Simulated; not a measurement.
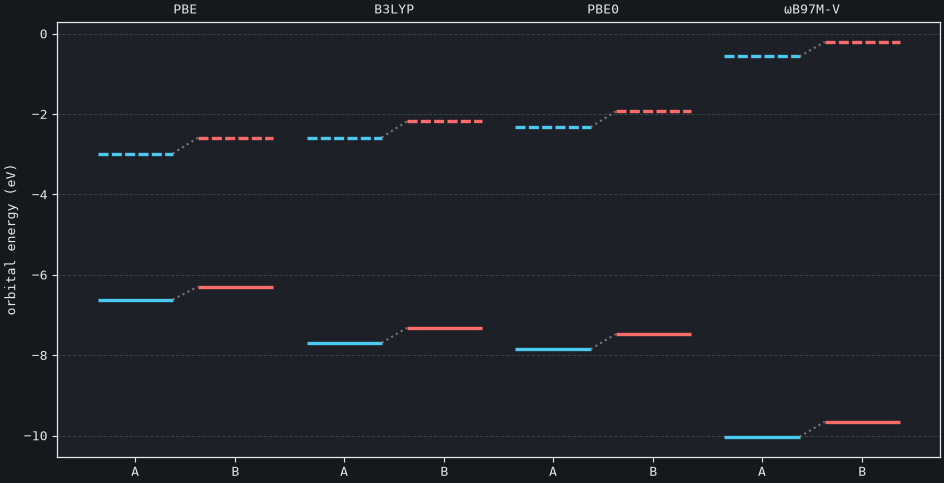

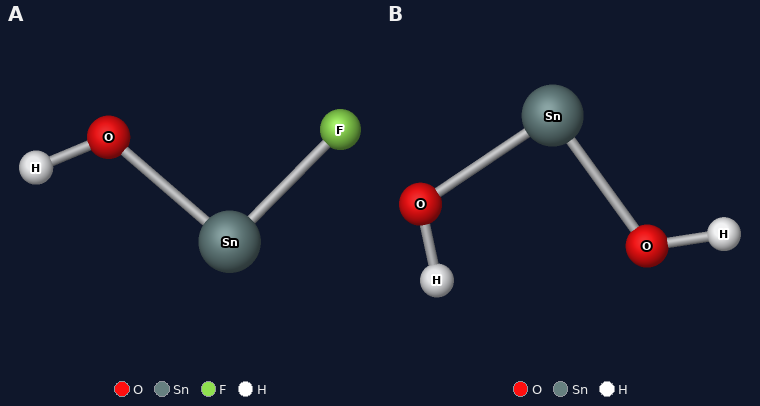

One change: A, SnHOF (SMILES [OH][Sn][F]), becomes B, SnH₂O₂ (SMILES [OH][Sn][OH]). F on Sn is replaced by OH. HOMO (solid) and LUMO (dashed) computed in def2-TZVPP at PBE0-D4/def2-TZVP geometries, both minima by their frequencies, gas phase.

Q: What does the change do to HOMO and LUMO?

A: PBE: the HOMO rises by 0.32 eV, the LUMO rises by 0.39 eV, and the separation goes from 3.64 to 3.71 eV. B3LYP: the HOMO rises by 0.37 eV, the LUMO rises by 0.40 eV, and the separation goes from 5.11 to 5.14 eV. PBE0: the HOMO rises by 0.37 eV, the LUMO rises by 0.39 eV, and the separation goes from 5.52 to 5.54 eV. ωB97M-V: the HOMO rises by 0.38 eV, the LUMO rises by 0.36 eV, and the separation goes from 9.47 to 9.45 eV.

Q: Do the functionals agree on the effect?

A: They agree on the direction for both levels; the HOMO shift lies between 0.32 and 0.38 eV and the LUMO shift between 0.36 and 0.40 eV, while the separations themselves differ by up to 5.8 eV between functionals.

Caveats: core potentials past krypton; spin-orbit coupling is left out, and with Sn it can shift these values.
